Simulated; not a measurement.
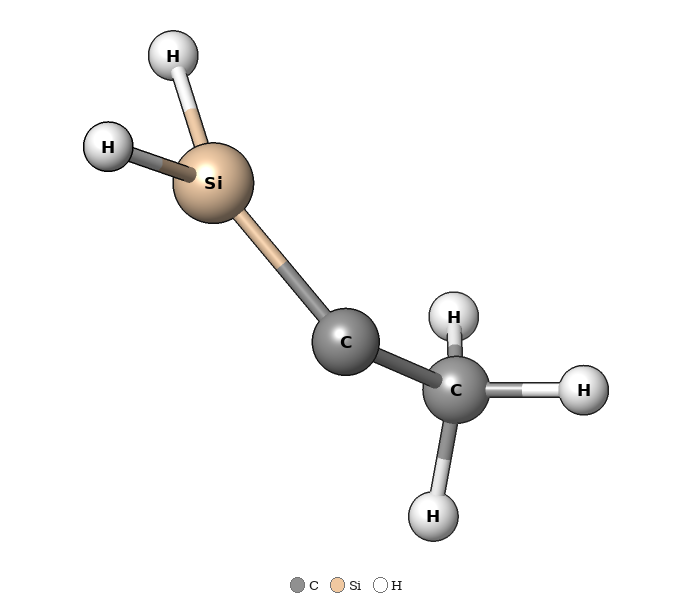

Charge −1, singlet. Computed geometry: PBE0-D4/def2-TZVPD optimisation. No frequency run is at hand to confirm it as a minimum. Properties computed with RKS B3LYP-D4/def2-TZVPPD.

What is the dispersion correction?

Answer. −27.0 kJ/mol.

The B3LYP-D4/def2-TZVPPD run behind this (8 atoms in its input) took 1.2 s on 2 threads of AMD EPYC 9R45. The host was shared, and the program was a development build.
